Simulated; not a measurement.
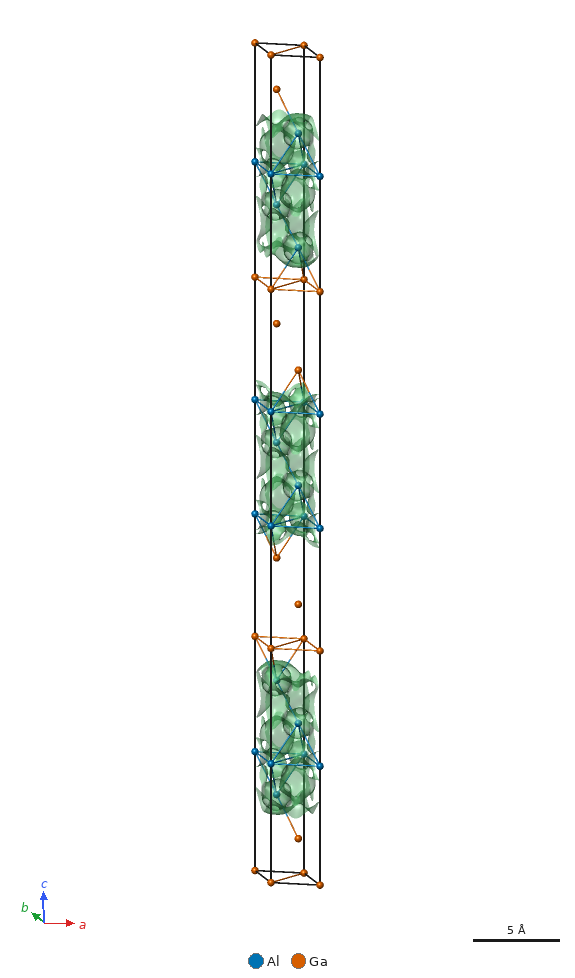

The picture shows: Al4Ga3. Isosurface of the ELF at 0.55 (green), seen slightly off an axis. Only the valence region is drawn (cores and ρ < 0.01 e/Å³ removed). Sticks mark near contacts.

Space group R-3m; a generated structure, not necessarily the stable one; computed without spin polarisation.

The calculation used DFT PBE, scalar-relativistic, plane waves, PAW.

In a PAW calculation such maps are meaningful between the atoms, not at the nuclei.

The calculation's input:

```
crystal:
  lattice:
    - [1.456507882, 0.8409152178, 16.6357186477]
    - [-1.456507882, 0.8409152178, 16.6357186477]
    - [0.0, -1.6818304355, 16.6357186477]
  atoms:
    - { symbol: Al, position: [0.4310169563, 0.4310169563, 0.4310169563] }
    - { symbol: Al, position: [0.1436463565, 0.1436463565, 0.1436463565] }
    - { symbol: Al, position: [0.8563536435, 0.8563536435, 0.8563536435] }
    - { symbol: Al, position: [0.5689830437, 0.5689830437, 0.5689830437] }
    - { symbol: Ga, position: [0.71698033, 0.71698033, 0.71698033] }
    - { symbol: Ga, position: [0.0, 0.0, 0.0] }
    - { symbol: Ga, position: [0.28301967, 0.28301967, 0.28301967] }
basis:
  ecutwfc: 420
kpoints:
  mp_grid: { grid: [12, 12, 12] }
  band_path:
    path:
      - [[0.0, 0.0, 0.0], [0.5, 0.5, 0.5], [0.83162988, 0.16837012, 0.5]]
      - [[0.5, -0.16837012, 0.16837012], [0.5, 0.0, 0.0], [0.0, 0.0, 0.0], [0.33418506, -0.33418506, 0.0]]
      - [[0.66581494, 0.0, 0.33418506], [0.5, 0.0, 0.5], [0.0, 0.0, 0.0]]
    npoints: 14
hamiltonian:
  xc: pbe
scf:
  occupations: { method: gaussian, width: 0.1 }
  n_extra_bands: 17
output:
  forces: true
  stress: true
  eigenvalues: true
  populations: true
  dos: { projected: true, de: 0.02, nscf_kmesh: { grid: [15, 15, 15] } }
  bader: true
  write_density: true
  write_potential: true
  elf: true
  volumetric_format: npy
```

Launched as:

```sh
dft run input.yaml --threads 1 --pin off --max-ram 2560MiB --backend cpu --events-out ev --progress --plain --runs-dir out
```

Below, planes, directions and counts refer to the conventional cell (a = 2.91 Å, b = 2.91 Å, c = 49.91 Å, α = 90.00°, β = 90.00°, γ = 120.00°).

> Where are the electrons localised?

The surface consists of sheets that run through the cell in two directions, counted in one cell of 21 atoms. Regions shared between cells count once.

Values along some short contacts:
Al–Al (2.84 Å): the ELF peaks at about 0.65 between the atoms. Al–Ga (2.90 Å): the ELF is about 0.45 at the midpoint.

The PBE single point behind this (7 atoms in its input) took 1.8 min on one thread of Intel Xeon 6975P-C (Granite Rapids), with a peak memory of 1.3 GiB. The host was shared, so the time is rough. The program was a development build.
